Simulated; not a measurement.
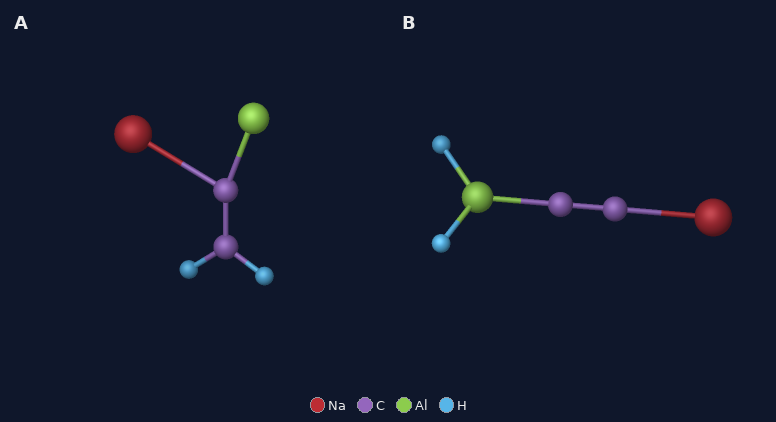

2 stationary structures of one formula. Geometries: PBE0-D4/def2-TZVP. Electronic energies: RHF-CCSD(T) (frozen core)/def2-TZVPP, without zero-point energy. No frequency run is at hand to confirm each as a minimum.

Question: Which structure is the most stable?

Answer: B is lowest; A lies 8.0 kcal/mol above it (Cs).

Give E(B) − E(A) in kcal/mol at these levels too: PBE0-D4/def2-TZVP; ωB97M-V/def2-TZVPP; B3LYP-D4/def2-TZVPP; PBE-D4/def2-TZVPP; PBE0-D4/def2-TZVPP; RHF-CCSD(T) (frozen core)/def2-TZVPP; r2SCAN-D4/def2-TZVPP.

```tsv
level	E(B) − E(A) (kcal/mol)
PBE0-D4/def2-TZVP	−1.1
ωB97M-V/def2-TZVPP	−7.8
B3LYP-D4/def2-TZVPP	−4.7
PBE-D4/def2-TZVPP	+2.5
PBE0-D4/def2-TZVPP	−0.9
RHF-CCSD(T) (frozen core)/def2-TZVPP	−8.0
r2SCAN-D4/def2-TZVPP	−5.5
```

Run times: 14 timed runs behind this (inputs of 6 atoms) took 1.9 to 36 s of wall time each (median 4.3 s), on 2 threads of Arm Neoverse V1. The hosts were shared, and the program was a development build.
